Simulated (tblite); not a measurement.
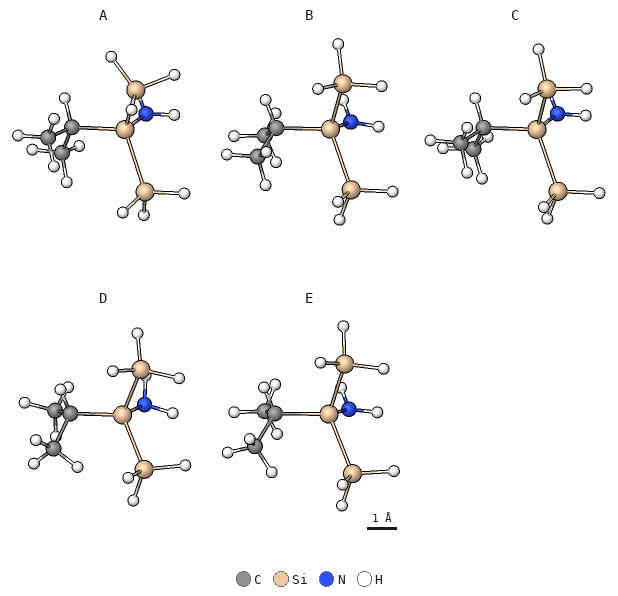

5 geometries from one relaxation of C₃H₁₅NSi₃, in shuffled order. Style: ball-and-stick. Shown at a tilt.

All numbers below come from GFN2-xTB geometry optimisation, gas phase in tblite. 

Order the frames from highest to lowest energy.

D, E, B, C, A. They are steps 0, 50, 117, 151, 260, at +26.9 kcal/mol, +4.50 kcal/mol, +1.72 kcal/mol, +0.41 kcal/mol relative to the last. The energy falls by 26.9 kcal/mol in 260 geometry steps. The atom that moves furthest after the best rigid fit is an H atom (1.85 Å). By element the largest moves are H 1.85 Å, C 1.05 Å, Si 0.60 Å, N 0.32 Å. Near-neighbour distances that change, for instance: Si–Si 2.237 → 2.327 Å, Si–Si 2.252 → 2.340 Å, C–Si 1.850 → 1.928 Å, H–N 1.051 → 1.008 Å. Among the angles between lasting bonds that change: Si–N–H 105.4° → 118.9°, Si–Si–Si 106.0° → 116.6°, C–Si–N 112.6° → 102.4°. Groups turn about C–Si by about 60°, C–C by about 60°, Si–Si by about 45°.

The GFN2-xTB geometry optimisation behind this (22 atoms in its input) took 4.5 s of wall time on one thread of Arm Neoverse N1, with a peak memory of 0.18 GiB. The host was shared with other jobs, which can slow a run.
